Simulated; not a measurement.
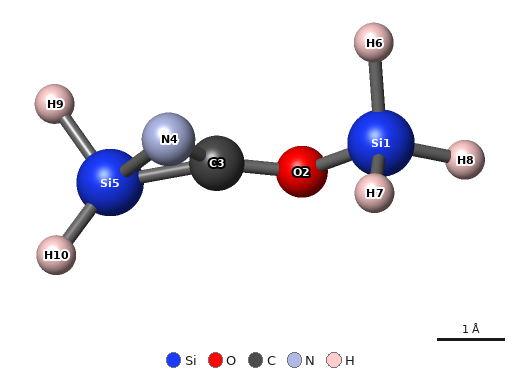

CH$_{5}$NOSi$_{2}$ (coarse preliminary run), before the relaxation. The picture is a ball-and-stick view, seen at a tilt.

The start comes from a force field.

Computed with an electronic-structure code, RKS PBE-D4/def2-SVP.

Input
```yaml
crystal:
  periodic: [false, false, false]
  atoms:
    - {symbol: Si, position_ang: [-1.192900, -1.624900, -0.256400]}
    - {symbol: O, position_ang: [0.114000, -0.910200, 0.400400]}
    - {symbol: C, position_ang: [0.446400, 0.349100, 0.182300]}
    - {symbol: N, position_ang: [0.071300, 1.321000, -0.472500]}
    - {symbol: Si, position_ang: [1.624700, 1.578000, 0.502600]}
    - {symbol: H, position_ang: [-2.465100, -0.876800, 0.214100]}
    - {symbol: H, position_ang: [-1.123800, -1.590200, -1.745900]}
    - {symbol: H, position_ang: [-1.284700, -2.976500, 0.173700]}
    - {symbol: H, position_ang: [1.284400, 2.700600, 1.503000]}
    - {symbol: H, position_ang: [2.608800, 1.978900, -0.498500]}
basis:
  gaussian: {orbitals: def2-SVP}
hamiltonian: {xc: pbe, dispersion: d4}
relax: {f_tol: 0.03, max_steps: 200}
```

Command:
```bash
dft run in.yaml --threads 4 --pin off --events-out ev --progress --plain --max-ram 10444MiB
```

Predict the outcome.

Over 8 geometry steps the energy falls by 0.707 eV. Largest force component: 3.3 eV/Å at the start, 0.022 eV/Å at the end. The largest move after the best rigid fit is that of Si5, 0.27 Å. By element the largest moves are Si 0.27 Å, N 0.19 Å, C 0.16 Å, O 0.15 Å, H 0.11 Å. Some distances before and after: Si1–O2 1.628 → 1.745 Å, Si1–H8 1.421 → 1.496 Å, C3–Si5 1.732 → 1.804 Å, C3–N4 1.230 → 1.294 Å. Among the angles between lasting bonds that change: N4–Si5–H10 104.0° → 118.4°, O2–C3–Si5 144.8° → 158.8°, N4–Si5–H9 104.9° → 118.4°.

Final geometry:

```xyz
10

Si   -1.2614   -1.6009   -0.2915
O     0.1888   -1.0138    0.4810
C     0.5331    0.2490    0.2641
N    -0.0330    1.1688   -0.4485
Si    1.4923    1.7729    0.3729
H    -2.4493   -0.8219    0.1837
H    -1.1173   -1.5281   -1.7808
H    -1.3278   -3.0207    0.1737
H     1.3534    2.7259    1.5178
H     2.7042    2.0177   -0.4698
```

After the run, drawn alike:

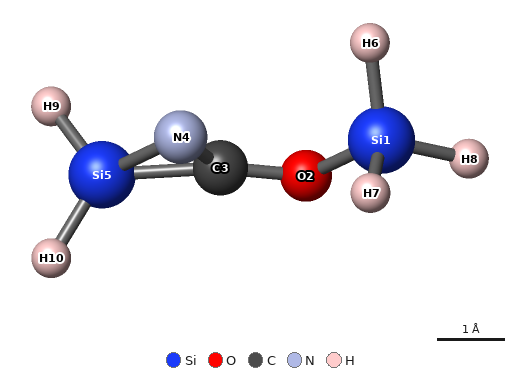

Timing: the run behind this (10 atoms in its input) needed 13 s (wall time) on 4 threads of Arm Neoverse V1. The host was shared, and the program was a development build.
